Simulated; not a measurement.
## PbF2 (model cell, started as rutile): following an unstable mode

Which phase does PbF2 (model cell, started as rutile) fall into along its unstable mode, and how much energy does it gain?

Method: DFT PBEsol, scalar-relativistic, plane waves, PAW.

The structure was built from a prototype and need not be the compound's stable phase.

## 1. Set-up

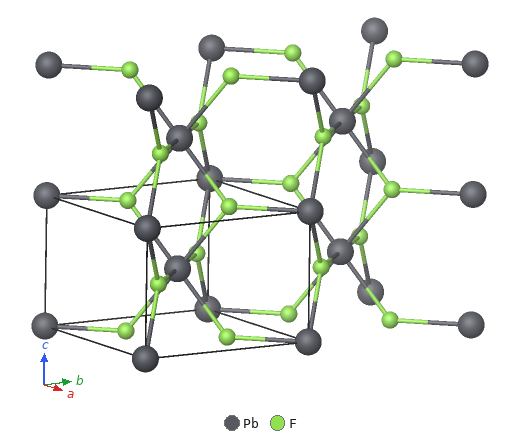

Start, viewed slightly off an axis; lead dark grey, fluorine green. 1×2×2 cells are drawn. Some periodic images of atoms are drawn too.

## 2. Phonons on a q mesh

The cell comes from relaxations at this level that are not shown. The mesh has a single point along some directions, so zone-edge points there are not solved. Linear response on a 1×1×2 q mesh gives force constants as far as a supercell of that size would, and the tensors from the zone-centre run are typed in so that the long-range dipole term is interpolated apart.

Input file input.yaml:

```yaml
crystal:
  lattice:
    - [5.5955789177, 0.0, 0.0]
    - [0.0, 5.5955789177, 0.0]
    - [0.0, 0.0, 3.8880504769]
  atoms:
    - { symbol: Pb, position: [0.0, 0.0, 0.0] }
    - { symbol: Pb, position: [0.5, 0.5, 0.5] }
    - { symbol: F, position: [0.307730761, 0.307730761, 0.0] }
    - { symbol: F, position: [0.692269239, 0.692269239, 0.0] }
    - { symbol: F, position: [0.807730761, 0.192269239, 0.5] }
    - { symbol: F, position: [0.192269239, 0.807730761, 0.5] }
kpoints:
  mp_grid: { grid: [4, 4, 6] }
hamiltonian:
  xc: pbesol
scf:
  occupations: { method: fixed }
output:
  eigenvalues: true
phonons:
  method: dfpt
  qmesh: [1, 1, 2]
  temperatures: { t_max: 1000, t_step: 50 }
  qpath:
    path:
      - [[0.0, 0.0, 0.0], [0.0, 0.5, 0.0], [0.5, 0.5, 0.0], [0.0, 0.0, 0.0], [0.0, 0.0, 0.5], [0.0, 0.5, 0.5], [0.5, 0.5, 0.5], [0.0, 0.0, 0.5]]
      - [[0.0, 0.5, 0.0], [0.0, 0.5, 0.5]]
      - [[0.5, 0.5, 0.0], [0.5, 0.5, 0.5]]
    npoints: 10
  non_analytic_term:
    high_frequency_dielectric_tensor: [[3.0708, 0.0, 0.0], [0.0, 3.0708, 0.0], [0.0, 0.0, 3.2795]]
    born_effective_charges:
      - { species: Pb, tensor: [[2.8893, 0.4633, 0.0], [0.4633, 2.8893, 0.0], [0.0, 0.0, 3.5877]] }
      - { species: Pb, tensor: [[2.8893, -0.4633, 0.0], [-0.4633, 2.8893, 0.0], [0.0, 0.0, 3.5877]] }
      - { species: F, tensor: [[-1.4446, -0.9862, 0.0], [-0.9862, -1.4446, 0.0], [0.0, 0.0, -1.7939]] }
      - { species: F, tensor: [[-1.4446, -0.9862, 0.0], [-0.9862, -1.4446, 0.0], [0.0, 0.0, -1.7939]] }
      - { species: F, tensor: [[-1.4446, 0.9862, 0.0], [0.9862, -1.4446, 0.0], [0.0, 0.0, -1.7939]] }
      - { species: F, tensor: [[-1.4446, 0.9862, 0.0], [0.9862, -1.4446, 0.0], [0.0, 0.0, -1.7939]] }
    source: "zone-centre run at this cell"
```

Command:

```sh
dft run input.yaml --threads 8 --pin off --max-ram 14336MiB --backend cpu --events-out ev --progress --plain --runs-dir out
```

Numbers of over 12 decimals in the logs are rounded to 6 here.

Log:

```text
Warning: phonons: the dynamical matrix that this run interpolates holds no multipole term above the dipole-dipole one, and a site of this crystal is no centre of inversion, so its interpolated transverse optical and acoustic branches and sound speeds can stay off near Gamma, and the density of states and the thermodynamics with them. What a run solves at a wave vector of phonons.qpoints, Gamma apart, where the deck admits one, is free of this, and under fd what a larger phonons.supercell samples
Engine: dft, aarch64-unknown-linux-gnu
Pseudopotentials: kind: paw
Pseudopotential: Pb, paw, valence charge 14, recommended cutoff 420 eV (normal), Pb.paw
Pseudopotential: F, paw, valence charge 7, recommended cutoff 420 eV (normal), F.paw
Functional definition: PBEsol
  exchange = pbesol_x
  correlation = pbesol_c
Crystal: 6 atoms, lattice volume = 121.737 Å³
Basis set: ecut = 420 eV, 2401 PW (Γ), exchange–correlation on 80×80×60 points (8 copies of the dense FFT grid, shifted against one another)
Bands: 34, of which v1, the nominal top of the filled ones, is band 28 counted from 1 (27 counted from 0)
Symmetry: 16 space group operations
k-points: 24 of 96
Non-local potential: Pb, projectors of the file, l = 0: 2, l = 1: 2, l = 2: 2, l = 3: 2
Non-local potential: F, projectors of the file, l = 0: 2, l = 1: 2, l = 2: 1
PAW form: soft (Blöchl's): semilocal exchange-correlation on the pseudo side does not see the compensation charge
PAW frozen core: Pb, regenerated for the run's functional, and the local potential with it (the file was generated under x = pbe(κ = 0.804, μ = 0.219515), c = pbe(β = 0.066725))
PAW frozen core: F, regenerated for the run's functional, and the local potential with it (the file was generated under x = pbe(κ = 0.804, μ = 0.219515), c = pbe(β = 0.066725))
PAW one-centre angular grid: Pb, 590 points (default); XC on 64 Gauss nodes
PAW one-centre angular grid: F, 110 points (default); XC on 64 Gauss nodes
Initial density: superposition of atomic densities (neutral atoms: chi_scale 0, normalization atom), corrected by the library's trained network
Initial wavefunctions: pseudopotential atomic-orbital guess
Functional: x = pbesol(κ = 0.804, μ = 0.123457), c = pbesol(β = 0.046)
SCF iter   1: F=—  HF=-26714.058298 eV  |F-HF|=—  |Δ(HF+E_count)|=         —  Δρ=1.19e-2  dr2=1.15e-1  ethr=1.77e-3  ⟨swp⟩=5.0  Hψ=2855  notcnv=0  defer=92
preconditioner: auto → Resta (q_TF=auto, 2.397 Å⁻¹)  ε∞=3.5  [insulator: Δε(μ)=3.527 eV  Ē_g=15.775 eV  n_scr=30 (ndim 8)  ℏωp=25.2 eV  f_vac=0.219  ε∞_Penn≈3.5]
SCF iter   2: F=—  HF=-26714.032529 eV  |F-HF|=—  |Δ(HF+E_count)|=   2.58e-2  Δρ=3.54e-3  dr2=7.54e-3  ethr=2.05e-4  ⟨swp⟩=2.1  Hψ=1725  notcnv=0  defer=94
SCF iter   3: F=—  HF=-26714.030703 eV  |F-HF|=—  |Δ(HF+E_count)|=   1.83e-3  Δρ=6.57e-4  dr2=3.62e-4  ethr=1.35e-5  ⟨swp⟩=2.0  Hψ=1306  notcnv=0  defer=95
SCF iter   4: F=—  HF=-26714.030809 eV  |F-HF|=—  |Δ(HF+E_count)|=   1.06e-4  Δρ=1.14e-4  dr2=1.78e-5  ethr=6.46e-7  ⟨swp⟩=2.0  Hψ=1400  notcnv=0  defer=95
SCF iter   5: F=—  HF=-26714.030824 eV  |F-HF|=—  |Δ(HF+E_count)|=   1.54e-5  Δρ=2.35e-5  dr2=8.53e-7  ethr=3.17e-8  ⟨swp⟩=2.0  Hψ=1111  notcnv=0  defer=52
SCF iter   6: F=—  HF=-26714.030824 eV  |F-HF|=—  |Δ(HF+E_count)|=   1.37e-7  Δρ=8.31e-6  dr2=1.20e-7  ethr=1.52e-9  ⟨swp⟩=3.0  Hψ=1344  notcnv=0  defer=41
SCF iter   7: F=—  HF=-26714.030824 eV  |F-HF|=—  |Δ(HF+E_count)|=   2.71e-7  Δρ=2.00e-6  dr2=5.31e-9  ethr=2.14e-10  ⟨swp⟩=2.0  Hψ=1104  notcnv=0  defer=41
SCF iter   8: F=—  HF=-26714.030824 eV  |F-HF|=—  |Δ(HF+E_count)|=   1.53e-8  Δρ=4.80e-7  dr2=3.13e-10  ethr=9.47e-12  ⟨swp⟩=2.0  Hψ=1391  notcnv=0  defer=41
SCF iter   9: F=—  HF=-26714.030824 eV  |F-HF|=—  |Δ(HF+E_count)|=  2.76e-10  Δρ=7.95e-8  dr2=1.14e-11  ethr=1.00e-12  ⟨swp⟩=2.0  Hψ=1336  notcnv=0  defer=41
SCF iter  10: F=-26714.030824 eV  HF=-26714.030824 eV  |F-HF|=3.64e-12  |Δ(HF+E_count)|=  2.55e-11  Δρ=2.09e-8  dr2=6.78e-13  ethr=1.00e-12  ⟨swp⟩=11.2  Hψ=4509  notcnv=0
SCF 1 converged in 10 iterations: F = -26714.030824 eV  dr2 = 6.78e-13
  greatest PAW one-centre occupation: 0.985 electrons in one spin orbital (limit 2), on the Pb atom at site 0 (counted from 0), in its partial waves of l = 2
NSCF: frozen V_eff on 24 k-points
NSCF: frozen V_eff on 40 k-points
DFPT response loops at q = (0, 0, 0) (fractional): preconditioner auto → none (the input reference at scf.mixing.eps_inf says where Resta's filter doesn't serve); β = 0.50; Broyden in place of MSR1
NSCF: frozen V_eff on 80 k-points
DFPT response loops at q = (0, 0, -0.5) (fractional): mixed as the last ones told, above
SCF converged after 10 iterations
Free energy (F): -26714.030824 eV
Harris-Foulkes:  -26714.030824 eV  (|F-HF|=3.64e-12)
Internal energy: -26714.030824 eV  (E = F + TS)
E sigma→0 (E₀):  -26714.030824 eV
Fermi energy:    3.753022 eV
--- Per-component energies (eV) ---
  E_band       = -349.841249
  E_kinetic    = 1394.211763
  E_local      = -5115.197454  (includes V_loc(G=0)·N_el)
  E_nonlocal   = 999.885371
  E_hartree    = 1980.674279
  E_xc         = -753.409656
  E_vxc        = -671.313741  (∫ρ·V_xc dr)
  E_paw        = -21276.977511  (= ΣΔE_a)
  E_vpaw       = -918.783881  (= ΣTr[D̂ρ^β])
  E_aug_tail   = 0.008158  (compensation charges beyond the density's cutoff)
  E_ewald      = -3943.519778
  E_core_change = 0.294004  (= ΣΔE_core)
  E_smearing   = -0.000000  (= −TS)
  E_closure    = -0.000000  (closes the sum)
  Σ components = -26714.030824   (vs F -26714.030824, Δ=0.00e0)
--- Band table (eV; the first three rows and the last of 24) ---
  k-point 0: bands = [... 24 lower, 1.3158, 1.3158, 1.5627, 3.7050, 7.5030, 7.5030, 10.6994, 10.6994, ... 2 higher]
  k-point 1: bands = [... 24 lower, 1.3176, 1.4818, 1.5106, 3.7530, 7.9725, 7.9725, 9.8319, 10.6956, ... 2 higher]
  k-point 2: bands = [... 24 lower, 1.2741, 1.3666, 2.4597, 3.7042, 8.9481, 9.0046, 9.0046, 9.6719, ... 2 higher]
  k-point 23: bands = [... 24 lower, 1.3500, 1.3500, 2.9253, 2.9253, 9.1266, 9.1266, 9.3628, 9.3628, ... 2 higher]
--- Phonons (Γ-DFPT): 4 representative perturbations + reference (Σ response iterations 13) ---
  ASR residual: 1.997e-5 → 0.000e0 eV/Å²; symmetrization residual: 6.455e-6 eV/Å²
  ASR residual per site (eV/Å²): 1.90e-5 1.90e-5 2.00e-5 2.00e-5 2.00e-5 2.00e-5
  Γ frequencies (cm⁻¹): 0.00 0.00 0.00 39.56 45.44 45.44 48.08 72.72 114.17 114.17 115.03 151.61 161.06 161.06 221.76 221.76 292.60 371.31
--- Phonons (arbitrary-q DFPT): 2 irreducible q on the 1×1×2 mesh ---
  q = [0.0000, 0.0000, 0.0000] (star 1, of the zone-centre solve; hermiticity 2.27e-6, symmetrization 2.36e-12): -0.00 -0.00 0.00 39.56 45.44 45.44 48.08 72.72 114.17 114.17 115.03 151.61 161.06 161.06 221.76 221.76 292.60 371.31
  q = [0.0000, 0.0000, -0.5000] (star 1, 4 solved perturbations in 136 linear systems a pass and spin channel, the states on 40 of 96 k-point pairs; hermiticity 2.01e-6, symmetrization 1.01e-12): -59.57 -59.57 65.61 65.61 75.30 75.30 100.42 100.42 117.24 117.24 117.48 117.48 198.95 198.95 226.12 226.12 328.01 328.01
  sum rule: each row above includes the acoustic sum rule's correction from the zone centre's row sums; it moved no ω² by more than (0.70 cm⁻¹)²
  mesh force constants: q→R imaginary residual 0.00e0; ASR residual 1.997e-5 → 0.000e0 eV/Å²; symmetrization residual 2.665e-15 eV/Å²
  interpolated dispersion: 94 rows × 18 modes
  density of states and harmonic sums: on the 11×11×16 q-mesh, interpolated from the force constants of a 1×1×2 supercell (with the dipole–dipole term of supplied tensors)
  largest difference from the sums on the solved wave vectors: F 4.22e-1 eV, S 5.89e-4 and C_V 1.65e-4 eV/K
  zero-point energy: 0.154670 eV/cell   skipped modes (ω ≤ 0): 125, of them read as no rigid motion or as one in doubt: 122 (5.713e-1 modes/cell left out, lowest -59.57 cm⁻¹)   left out of the sums: 3.18e-2 of the cell's modes: C_V's classical limit lies that fraction below 3 k_B per atom; for a crystal, a wire or a layer, F and S can be off by more, and a phonons.interpolated_qmesh denser along its periods is the remedy for the sampling
```

Elapsed: 18 s, on 8 threads of Arm Neoverse V2, shared host; peak memory 0.97 GiB; 2.2 min of CPU time.

Numbers from this step:

| Item | Value |
| --- | --- |
| gap on the k-mesh | 3.629 eV |
| volume per atom | 20.29 Å³ |
| sum-rule residual before enforcement | 2.00e-5 eV/Å² |
| point group | 4/mmm |
| highest optical mode at the zone centre (no LO-TO term) | 371.3 cm⁻¹ |
| lowest optical zone-centre mode | 39.56 cm⁻¹ |
| lowest mode on the q mesh (acoustic modes at Γ apart) | -59.57 cm⁻¹ |
| highest frequency at a solved wavevector (no LO-TO term at Γ) | 371.3 cm⁻¹ |

Frequencies (cm⁻¹) solved at each irreducible wavevector; negative means imaginary. Frequencies by wavevector, by row:

| q in reciprocal lattice units | star | mode 1 | mode 2 | mode 3 | mode 4 | mode 16 | mode 17 | mode 18 |
| --- | --- | --- | --- | --- | --- | --- | --- | --- |
| 0 0 0 | 1 | 0 | 0 | 0 | 39.6 | 221.8 | 292.6 | 371.3 |
| 0 0 -0.5 | 1 | -59.6 | -59.6 | 65.6 | 65.6 | 226.1 | 328 | 328 |

Symmetry leaves 2 wavevectors to solve. The lowest mode among them, the acoustic zeros apart, lies at q = (0, 0, -0.5) and is imaginary, 59.6i cm⁻¹, so the energy falls along it.

## 3. The mode frozen in, largest atomic shift 0 Å

The mode followed lies at q = (0, 0, -0.5) with frequency 59.6i cm⁻¹ and is 2-fold degenerate, the softest among the wavevectors solved. At small amplitude the distorted cell has space group no. 63 by a symmetry search on the positions. The undistorted cell that holds it gives the zero of energy on the same k mesh.

System of this step: PbF2 (model cell, started as rutile). The structure is tetragonal, space group P4_2/mnm (No. 136). Conventional cell: a = 5.596 Å, b = 5.596 Å, c = 3.888 Å, α = 90.00°, β = 90.00°, γ = 90.00°. Pb has 6 F at 2.44 to 2.47 Å nearest. Nearest to F lie 3 Pb at 2.44 to 2.47 Å. Farther neighbours and most contacts between anions are not listed.

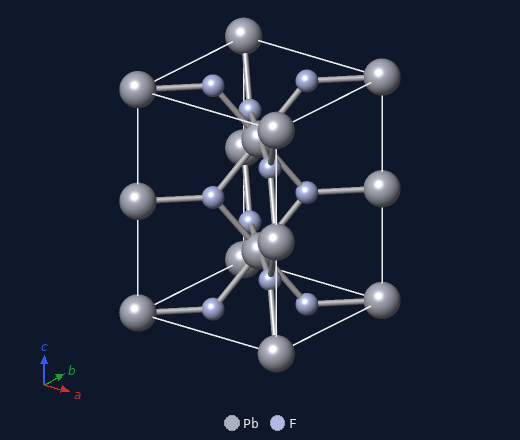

The cell of this step (lead light grey, fluorine light blue). Some periodic images of atoms are drawn too.

Input file input.yaml:

```yaml
crystal:
  lattice:
    - [5.5955789177, 0.0, 0.0]
    - [0.0, 5.5955789177, 0.0]
    - [0.0, 0.0, 7.7761009538]
  atoms:
    - { symbol: Pb, position: [0.0, 0.0, 0.0] }
    - { symbol: Pb, position: [0.0, 0.0, 0.5] }
    - { symbol: Pb, position: [0.5, 0.5, 0.25] }
    - { symbol: Pb, position: [0.5, 0.5, 0.75] }
    - { symbol: F, position: [0.307730761, 0.307730761, 0.0] }
    - { symbol: F, position: [0.307730761, 0.307730761, 0.5] }
    - { symbol: F, position: [0.692269239, 0.692269239, 0.0] }
    - { symbol: F, position: [0.692269239, 0.692269239, 0.5] }
    - { symbol: F, position: [0.807730761, 0.192269239, 0.25] }
    - { symbol: F, position: [0.807730761, 0.192269239, 0.75] }
    - { symbol: F, position: [0.192269239, 0.807730761, 0.25] }
    - { symbol: F, position: [0.192269239, 0.807730761, 0.75] }
kpoints:
  mp_grid: { grid: [4, 4, 4] }
hamiltonian:
  xc: pbesol
scf:
  occupations: { method: gaussian, width: 0.02 }
output:
  forces: true
  stress: true
  eigenvalues: true
```

Log:

```text
[...]
Crystal: 12 atoms, lattice volume = 243.474 Å³
Basis set: ecut = 420 eV, 4773 PW (Γ), exchange–correlation on 80×80×108 points (8 copies of the dense FFT grid, shifted against one another)
Bands: 68, of which v1, the nominal top of the filled ones, is band 56 counted from 1 (55 counted from 0)
Symmetry: 32 space group operations
[...]
k-points: 18 of 64
[...]
k-point 0: bands = [... 52 lower, 1.5626, 3.2820, 3.2820, 3.7050, 7.5030, 7.5030, 8.8926, 8.8926, ... 5 higher]
  k-point 1: bands = [... 52 lower, 1.5332, 2.6934, 3.6398, 3.7371, 7.7771, 7.7771, 8.8504, 9.2718, ... 5 higher]
  k-point 2: bands = [... 52 lower, 1.9650, 1.9650, 3.7616, 3.7616, 8.4602, 8.4602, 8.4602, 8.4602, ... 5 higher]
  k-point 17: bands = [... 52 lower, 2.8027, 2.8027, 2.8027, 2.8027, 8.1511, 8.1511, 8.1511, 8.1511, ... 5 higher]
[key lines of the parts left out:]
SCF converged after 7 iterations
Free energy (F): -53428.061617 eV
Fermi energy:    5.571838 eV
P = ⅓ Tr σ = -0.0038 GPa (-0.038 kbar)
```

It took 2.1 s on 8 threads; peak memory 1.1 GiB; 15 s of CPU time.

This step gave:

* pressure: -0.003758 GPa
* gap on the k-mesh: 3.620 eV
* energy from the undistorted cell: 0 meV/atom

At this level the gap is 3.62 eV on the k-mesh of the self-consistent run, which can miss the band edges.

## 4. The mode frozen in, largest atomic shift 0.22 Å

The atoms are moved along the unstable eigenvector, the largest shift by 0.22 Å, with the cell fixed.

Input file input.yaml:

```yaml
crystal:
  lattice:
    - [5.5955789177, 0.0, 0.0]
    - [0.0, 5.5955789177, 0.0]
    - [0.0, 0.0, 7.7761009538]
  atoms:
    - { symbol: Pb, position: [-0.0066491173, 0.0066491173, 0.0] }
    - { symbol: Pb, position: [0.0066491173, -0.0066491173, 0.5] }
    - { symbol: Pb, position: [0.5, 0.5, 0.25] }
    - { symbol: Pb, position: [0.5, 0.5, 0.75] }
    - { symbol: F, position: [0.3270455334, 0.2884159886, 0.0] }
    - { symbol: F, position: [0.2884159886, 0.3270455334, 0.5] }
    - { symbol: F, position: [0.7115840114, 0.6729544666, 0.0] }
    - { symbol: F, position: [0.6729544666, 0.7115840114, 0.5] }
    - { symbol: F, position: [0.807730761, 0.192269239, 0.2782918138] }
    - { symbol: F, position: [0.807730761, 0.192269239, 0.7217081862] }
    - { symbol: F, position: [0.192269239, 0.807730761, 0.2217081862] }
    - { symbol: F, position: [0.192269239, 0.807730761, 0.7782918138] }
kpoints:
  mp_grid: { grid: [4, 4, 4] }
hamiltonian:
  xc: pbesol
scf:
  occupations: { method: gaussian, width: 0.02 }
output:
  forces: true
  stress: true
  eigenvalues: true
```

Log:

```text
[...]
Crystal: 12 atoms, lattice volume = 243.474 Å³
Basis set: ecut = 420 eV, 4773 PW (Γ), exchange–correlation on 80×80×108 points (8 copies of the dense FFT grid, shifted against one another)
Bands: 68, of which v1, the nominal top of the filled ones, is band 56 counted from 1 (55 counted from 0)
Symmetry: 8 space group operations
[...]
k-points: 21 of 64
[...]
k-point 0: bands = [... 52 lower, 1.5645, 3.1207, 3.2385, 3.6204, 7.4701, 7.6795, 8.8069, 8.8726, ... 5 higher]
  k-point 1: bands = [... 52 lower, 1.5365, 2.6339, 3.5278, 3.6485, 7.7394, 7.9320, 8.8213, 9.2094, ... 5 higher]
  k-point 2: bands = [... 52 lower, 1.9633, 1.9633, 3.6605, 3.6605, 8.4112, 8.4112, 8.5691, 8.5691, ... 5 higher]
  k-point 20: bands = [... 52 lower, 2.7571, 2.7571, 2.7792, 2.7792, 8.0934, 8.0934, 8.1421, 8.1421, ... 5 higher]
[key lines of the parts left out:]
SCF converged after 8 iterations
Free energy (F): -53428.084831 eV
Fermi energy:    5.493479 eV
P = ⅓ Tr σ = -0.2499 GPa (-2.499 kbar)
```

The job ended after 2.5 s (8 threads; peak memory 1.1 GiB).

Numbers from this step:

| Property | Result |
| --- | --- |
| pressure | -0.2499 GPa |
| gap on the k-mesh | 3.666 eV |
| energy from the undistorted cell | -1.934 meV/atom |

The energy, extrapolated to zero smearing, is -1.93 meV/atom against the undistorted cell.

The run ends at a pressure of -0.25 GPa, with forces up to 0.16 eV/Å.

## 5. Energy along the mode, all amplitudes (two of the runs are shown above)

An imaginary frequency means negative curvature, so the energy should fall and then rise again as anharmonic terms take over.

This step gave:

```yaml
depth_at_the_lowest_point_sampled: 1.934 meV/atom
largest_atomic_shift_at_that_point: 0.22 Å
```

Energy from the parent against largest atomic shift:

| largest atomic shift (Å) | energy from the parent (meV/atom) |
| --- | --- |
| 0.000 | 0 |
| 0.040 | -0.117 |
| 0.080 | -0.443 |
| 0.140 | -1.17 |
| 0.220 | -1.93 |
| 0.320 | -0.559 |
| 0.450 | 10.3 |

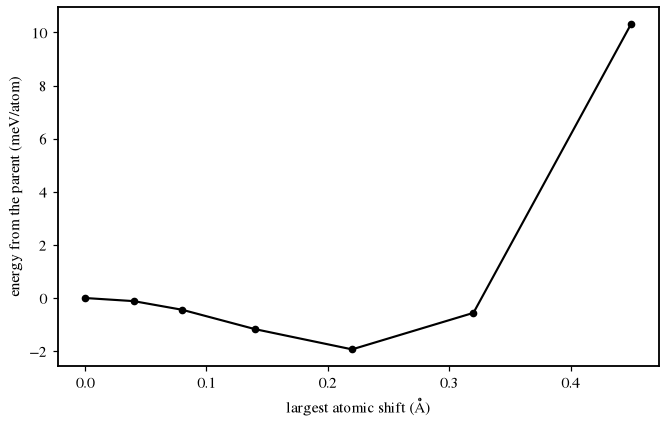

Energy from the parent, plotted against largest atomic shift.

Displacement at unit largest shift by atom:

| atom | x (Å) | y (Å) | z (Å) | size |
| --- | --- | --- | --- | --- |
| Pb1 | -0.17 | 0.17 | 0.00 | 0.24 |
| Pb2 | 0.17 | -0.17 | 0.00 | 0.24 |
| Pb3 | 0.00 | 0.00 | 0.00 | 0.00 |
| Pb4 | 0.00 | 0.00 | 0.00 | 0.00 |
| F5 | 0.49 | -0.49 | 0.00 | 0.69 |
| F6 | -0.49 | 0.49 | 0.00 | 0.69 |
| F7 | 0.49 | -0.49 | 0.00 | 0.69 |
| F8 | -0.49 | 0.49 | 0.00 | 0.69 |
| F9 | 0.00 | 0.00 | 1.00 | 1.00 |
| F10 | 0.00 | 0.00 | -1.00 | 1.00 |
| F11 | 0.00 | 0.00 | -1.00 | 1.00 |
| F12 | 0.00 | 0.00 | 1.00 | 1.00 |

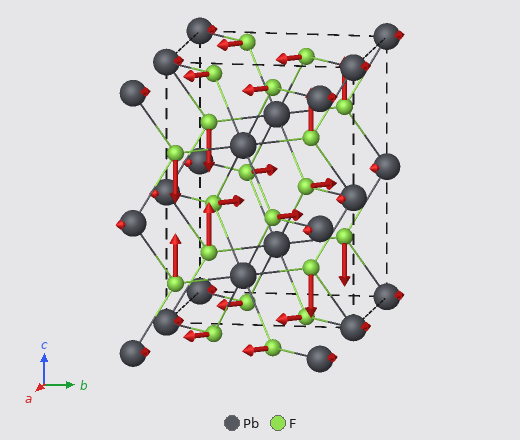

Displacement at unit largest shift as arrows, the longest 1 Å. 2×1×1 cells are drawn. Some periodic images of atoms are drawn too.

The lowest of the steps tried is at 0.22 Å, 1.93 meV/atom below the parent; the bottom of the well need not coincide with a step.

(Part 1 of 2 ends here.)

[Logs are printed without paths, hosts, clocks, repeated set-up lines and the standing remarks that a program may print on its own settings, such as how far it seeks lower states.]

[Hosts, paths, dates, database ids (printed as entryN), source tags and the programs' standing remarks are cut or masked in the printed files.]
